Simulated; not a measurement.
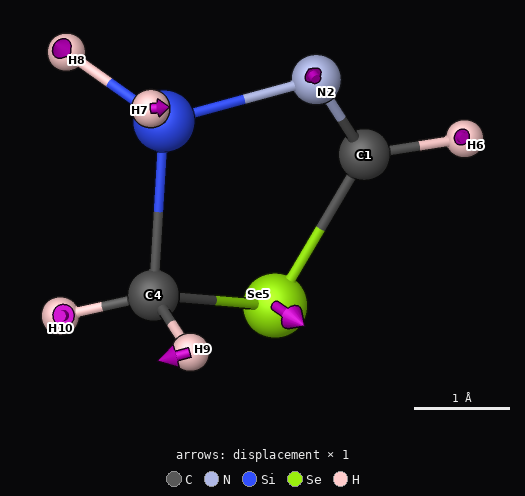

A relaxation of C2H5NSeSi (coarse preliminary run). The starting structure is drawn; purple arrows show the displacements, at their true length. The two geometries are superimposed by the best rigid fit.

The picture is a ball-and-stick view, seen at a tilt.

The start comes from a force field.

The calculation used RKS PBE-D4/def2-SVP. Set-up: force threshold 0.03 eV/Å; at most 200 steps.

Atoms of which element are displaced furthest, and by how much?

Answer. Selenium: up to 0.53 Å, against 0.37 Å for hydrogen.

What did the optimiser do to the structure, and how much energy did it gain?

Answer. The energy falls by 36.6 kJ/mol in 7 accepted moves (9 points after the start). The largest force component goes from 3.2 to 0.014 eV/Å. The line search rejected the trial steps at points 5, 8 of the run, counted from 0. The forces were under the threshold at step 6 (counted from 0), but the run went on from there. The atom that moves furthest after the best rigid fit is the Se atom (0.53 Å). By element the largest moves are Se 0.53 Å, H 0.37 Å, N 0.20 Å, Si 0.06 Å, C 0.05 Å. Some distances before and after: H–Si 1.432 → 1.502 Å, C–N 1.224 → 1.273 Å, C–H 1.067 → 1.108 Å, C–Si 1.887 → 1.925 Å. Among the angles between lasting bonds that change: H–C–H 118.1° → 108.7°, Si–C–Se 101.1° → 106.2°, C–Si–H 107.9° → 112.2°. Among other motions, torsion angles change about C–Si by about 25°, C–Se by about 25°. Cost: 13 s on 4 threads of Arm Neoverse V2 (shared host).
